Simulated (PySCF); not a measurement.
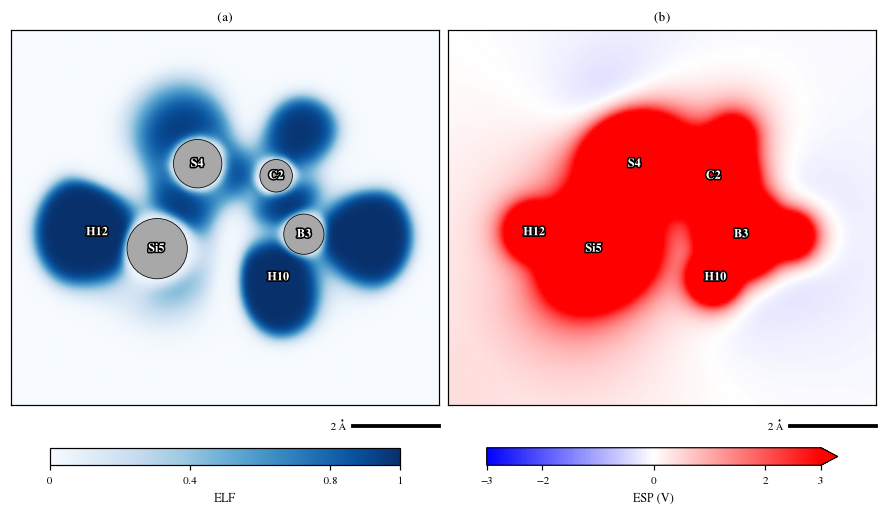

The picture shows: CH8B2SSi. (a) ELF; (b) molecular electrostatic potential on the plane of atoms S4, Si5 and H12. Grey discs cover the atomic cores in the ELF map.

Geometry: GFN2-xTB.

Computed with PBE0/pcSseg-1, SCF density, gas phase, non-relativistic in PySCF 2.14.0.

```xyz
13

B    -0.9638   -0.4989   -1.2386
C    -1.2576    0.2792    0.1485
B    -0.9329   -0.4929    1.4054
S     0.0038    1.1547   -0.8709
Si    1.9578    0.5800   -0.0824
H    -0.2503   -1.4340   -1.2334
H    -1.7381   -0.3673   -2.1111
H    -2.1542    0.8890    0.1080
H    -1.8244   -0.8257    2.0874
H     0.1600   -0.8342    1.6632
H     2.1556   -0.8563   -0.1941
H     2.8296    1.3236   -0.9830
H     2.0100    1.0832    1.2832
```

### What do the fields say about this system?

The plane passes through C, B, S, Si and H nuclei. C–B (1.51 Å): the ELF peaks at about 0.95 between the atoms, as expected for localised, covalent bonding. C–S (1.84 Å): the ELF peaks at about 0.85 between the atoms, as expected for a shared electron pair. Si–S (2.18 Å): the ELF peaks at about 0.95 between the atoms, as expected for a shared electron pair. B–H (1.17 Å): the ELF climbs to about 1 towards the hydrogen, as it does in any bond to H: an ordinary covalent bond to hydrogen. The ELF also peaks beside S4, away from the bonds: lone-pair regions. Outside the dense part of the molecule the potential is most negative (−0.3 V) near S4.

Run time: the PBE0/pcSseg-1 NMR shielding run behind this (13 atoms in its input) needed 54 s (wall time) on one thread of Intel Xeon at 2.5 GHz, with a peak memory of 0.69 GiB. The host was shared with other jobs.
